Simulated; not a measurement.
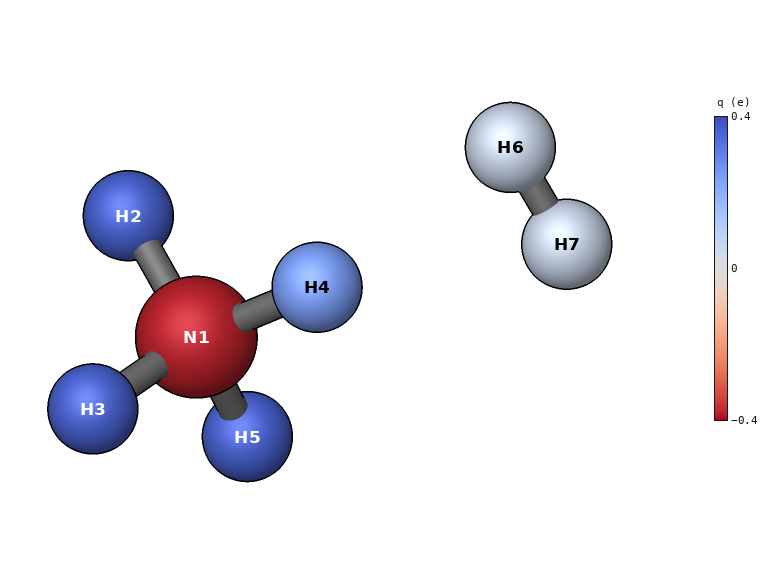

Atoms are coloured by their Mulliken charges. Charge +1, singlet. Computed geometry: PBE0-D4/def2-TZVP optimisation. Method: RKS PBE0-D4/def2-TZVP.

Give the Mulliken charges atom by atom.

| atom | value (e) |
| --- | --- |
| N1 | −0.38 |
| H2 | 0.35 |
| H3 | 0.35 |
| H4 | 0.23 |
| H5 | 0.35 |
| H6 | 0.05 |
| H7 | 0.05 |

Mulliken values depend strongly on the basis set and can even reverse the polarity of a bond.

Run time: the PBE0-D4/def2-TZVP vibrational analysis behind this (7 atoms in its input) took 11 s (wall time) on 2 threads of Arm Neoverse V2. The host was shared, and the program was a development build.
